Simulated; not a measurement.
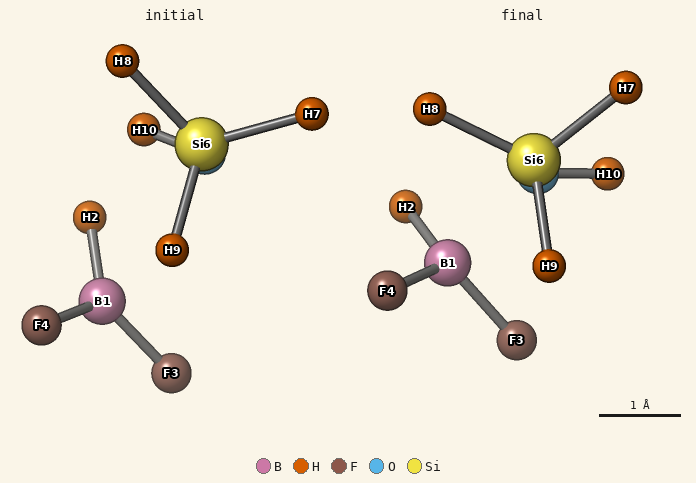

The structure of BSiH5OF2 before (left) and after (right) a relaxation, at one scale.

Style: ball-and-stick. Shown from a free direction.

The run was meant to prepare an end point of a later path (reaction) calculation, from a guessed geometry; whether the relaxed structure still is that end point isn't judged here.

Computed with an electronic-structure code, RKS B3LYP/def2-SVP.

Input
```yaml
crystal:
  periodic: [false, false, false]
  atoms:
    - { symbol: B, position_ang: [0.11774, 0.492976, 0.02551] }
    - { symbol: H, position_ang: [0.100251, 0.424612, 1.218397] }
    - { symbol: F, position_ang: [1.223695, 0.803202, -0.618899] }
    - { symbol: F, position_ang: [-0.999795, 0.332965, -0.662077] }
    - { symbol: O, position_ang: [0.171908, -2.031079, 0.673676] }
    - { symbol: Si, position_ang: [-0.745097, -3.206811, -0.104241] }
    - { symbol: H, position_ang: [0.110714, -4.418106, -0.220249] }
    - { symbol: H, position_ang: [-1.979961, -3.528437, 0.673857] }
    - { symbol: H, position_ang: [-1.128134, -2.739857, -1.462911] }
    - { symbol: H, position_ang: [-0.226021, -1.410866, 1.323836] }
basis:
  gaussian: { orbitals: def2-SVP }
hamiltonian:
  xc: b3lyp
relax:
  f_tol: 0.03
  max_steps: 50
```

Run as
```bash
dft run input.yaml --threads 2 --pin off --max-ram 3072MiB --backend cpu --events-out ev --progress --plain --runs-dir out
```

**Describe what moved and what it gained.**

The relaxation stopped without meeting its thresholds, so the last structure isn't shown to be converged. It used up its limit of 50 steps. The energy falls by 0.292 eV in 39 accepted moves (49 points after the start). The largest force component goes from 0.84 to 0.095 eV/Å. The line search rejected the trial steps at points 1, 9, 17, 20, 26, 29, 36, 41 and more of the run, counted from 0. The forces were under the threshold at step 35 (counted from 0), but the run went on from there. The largest move after the best rigid fit is that of H10, 1.54 Å. By element the largest moves are H 1.54 Å, B 0.58 Å, F 0.57 Å, O 0.37 Å, Si 0.32 Å. Among the contacts that change: B1–O5 2.607 → 1.774 Å, O5–Si6 1.682 → 1.732 Å, B1–F4 1.322 → 1.368 Å, B1–F3 1.317 → 1.357 Å. Bond angles that change, for instance: O5–Si6–H8 111.1° → 106.7°, F3–B1–F4 118.9° → 114.8°, H8–Si6–H9 109.3° → 113.2°. Among other motions, groups turn about O5–Si6 by about 175°. The run took 2.1 min on 2 threads of Arm Neoverse V1, on a shared host, peak memory 0.2 GiB.
